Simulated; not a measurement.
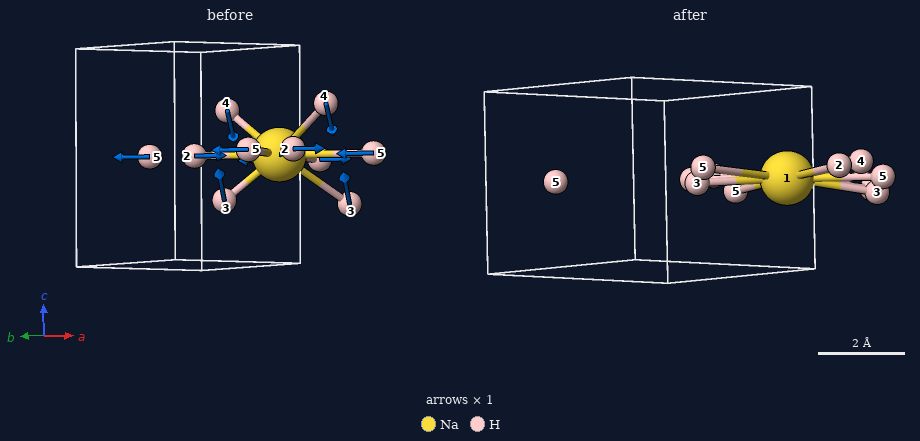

The structure of a crystal of NaH4 (a generated structure, set up in C2) (coarse preliminary run) before (left) and after (right) a relaxation, at one scale. The blue arrows give the displacements (the part carried along by the change of the cell is left out), at their true length.

Style: ball-and-stick. Shown: the cell of the calculation, from a free direction.

All numbers below come from an electronic-structure code, DFT PBE, scalar-relativistic, plane waves, PAW. Set-up: plane-wave cutoff 420 eV; k-point mesh 6 × 6 × 4; occupations gaussian; smearing width 0.1 eV; no spin polarisation; cell and atoms relaxed; force threshold 0.04 eV/Å; at most 70 steps.

**Summarise the run.**

Over 23 accepted moves (26 points after the start) the energy falls by 3.359 eV per cell of the calculation. The largest force component goes from 3.8 to 0.024 eV/Å. Pressure: 16.23 GPa at the start and 0.00 GPa at the end. The line search rejected the trial step at point 15 of the run. At 2 points the geometry stayed and the basis and grid were re-selected for the new cell (energy shift of 0.158 eV per cell of the calculation at most each time). The largest moves relative to the cell, 1.14 Å, are those of H3 and H4. H3 goes roughly along [−1 −1 1]. By element the largest moves are H 1.14 Å, Na 0.10 Å. Cell: a = b 3.179 → 4.446 Å (+39.8 %), c 5.139 → 4.288 Å (−16.5 %), α 90.2° → 94.2°, β 90.2° → 94.2°, γ 114.6° → 123.3°. Volume +48.3 %. Near-neighbour distances that change, for instance: Na1–Na1 3.179 → 4.446 Å, Na1–H5 1.768 → 2.661 Å, Na1–H2 1.836 → 2.671 Å, Na1–H3 1.678 → 2.230 Å. Among the angles between lasting bonds that change: H3–Na1–H3 103.9° → 168.3°, Na1–H3–Na1 103.9° → 168.3°, H3–Na1–H4 106.0° → 57.7°. The space group stays C2 (No. 5). Cost: 2.5 min on 1 thread of Intel(R) Xeon(R) Processor @ 2.50GHz (Skylake/Cascade Lake), on a shared host, peak memory 0.39 GiB.

Limits of the set-up: layers or molecules are held without a dispersion correction, so their spacing is unreliable.
